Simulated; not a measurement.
## Ca3SiS (model cell, started as antiperovskite), mode at Γ of 49.7i cm⁻¹, pattern of space group no. 46: energy from the parent against largest atomic shift, fitted and tested on a withheld row

System: Ca3SiS (model cell, started as antiperovskite), mode at Γ of 49.7i cm⁻¹, pattern of space group no. 46, 2 Si, 2 S and 6 Ca in the cell. Cell as run: a = 7.338, b = 7.338, c = 7.338 Å, angles 121.2, 87.9, 121.2°, 10 atoms. From the study “Ca3SiS in Imma, a phase reached by a soft mode: a soft mode frozen in”.

Method: DFT PBEsol, scalar-relativistic, plane waves, PAW; PAW set soft_1. Settings shared by all rows: cutoff 420 eV, 6×6×6 k-mesh. Each path keeps the symmetry of its pattern, so a lower phase may lie along a pattern not tried. The starting cell was built on a prototype and not taken from a measurement, so the phase need not exist.

Computed values, one withheld:

```
largest atomic shift (Å)  energy from the parent (meV/atom)
                       0                               0.00
                    0.04                              -0.09
                    0.08                                  ?
                    0.14                              -1.01
                    0.22                              -2.06
                    0.32                              -2.56
                    0.45                               1.93
                     0.6                              25.11
```

Q: Choose a law, fit it, and give the withheld energy from the parent (largest atomic shift = 0.08 Å).

**Law.** Measured from the parent, where it is zero, the energy is expanded in even powers of the amplitude, as for a mode whose two signs are alike. In symbols, E = c2 u² + c4 u⁴ + c6 u⁶, with energy from the parent in meV/atom.

**Fit.** Least squares on 6 rows gives c2 = -57.4272, c4 = 301.645 and c6 = 143.4.

```
largest atomic shift (Å)  computed     fit  computed − fit
                    0.04     -0.09  -0.091           0.001
                    0.14     -1.01  -1.009          -0.001
                    0.22     -2.06  -2.057          -0.003
                    0.32     -2.56  -2.564           0.004
                    0.45      1.93   1.931          -0.001
                     0.6     25.11  25.110           0.000
```

The quadratic term is negative, so the parent is unstable along this mode; the fit's minimum lies at u = 0.299 Å, 2.62 meV/atom down.

**Prediction.** At largest atomic shift = 0.08 Å the law predicts -0.355 meV/atom. The computed value is -0.36 meV/atom, within one unit of its last digit of the prediction. The row lies between fitted rows, so this is an interpolation. The miss is of the size of the rounding of the printed values.

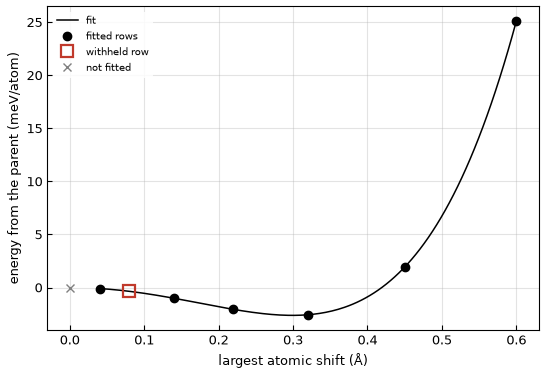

The rows, the fitted law and the withheld row.

Measured cost of this study's runs, whether or not they are used above (PBEsol, Ca3SiS, cutoff 420 eV), all on 8 threads of Arm Neoverse V2, shared host:

| run | atoms | charge | k-mesh | q-mesh | runs | wall time |
| --- | --- | --- | --- | --- | --- | --- |
| SCF | 5 | 0 | 4×4×4 | – | 1 | 0.62 s |
| cell relaxation | 5 | 0 | 6×6×6 to 8×8×8 | – | 3 | 2.7 to 4.4 s each |
| DFPT phonons | 5 | 0 | 8×8×8 | various | 2 | 25 s to 2.4 min each |
| SCF | 10 | -1 to 0 | 6×6×6 to 8×8×8 | – | 45 | 2.6 to 33 s each |
| cell relaxation | 10 | 0 | 4×4×6 to 8×8×8 | – | 8 | 6.8 to 65 s each |
| DFPT phonons | 10 | 0 | 4×4×6 to 6×6×6 | – | 4 | 2.2 to 7.1 min each |

[Logs are printed without paths, hosts, clocks, repeated set-up lines and the standing remarks that a program may print on its own settings, such as how far it seeks lower states.]

[Hosts, paths, dates, database ids (printed as entryN), source tags and the programs' standing remarks are cut or masked in the printed files.]
